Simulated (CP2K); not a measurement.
# Acetylacetylene: bond lengths and angles

Acetylacetylene (C₄H₄O), its geometry optimised with PBE in CP2K. Hydrogen atoms carry no label.

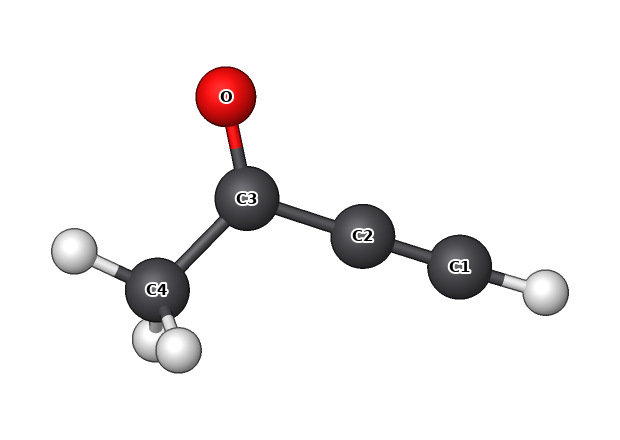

All atoms other than hydrogen lie in one plane, to within 0.01 Å. Among the bonds without hydrogen the shortest is a C–C bond with 1.214 Å, the longest a C–C bond with 1.510 Å. As a rule a carbon–carbon single bond measures about 1.54 Å, a double bond 1.34 Å and a triple bond 1.20 Å, so the lengths tell the bonds apart.

| bond | length (Å) |
| --- | --- |
| C1–C2 | 1.214 |
| C2–C3 | 1.456 |
| C3–C4 | 1.510 |
| C3–O | 1.230 |

| angle | degrees |
| --- | --- |
| C1–C2–C3 | 179.5 |
| C2–C3–C4 | 116.4 |
| C2–C3–O | 120.4 |
| C4–C3–O | 123.2 |

Measured cost: 4.2 min on 2 threads of Arm Neoverse V1, shared host (CP2K, relaxation, PBE, C4H4O, 9 atoms, basis TZV2P-MOLOPT).
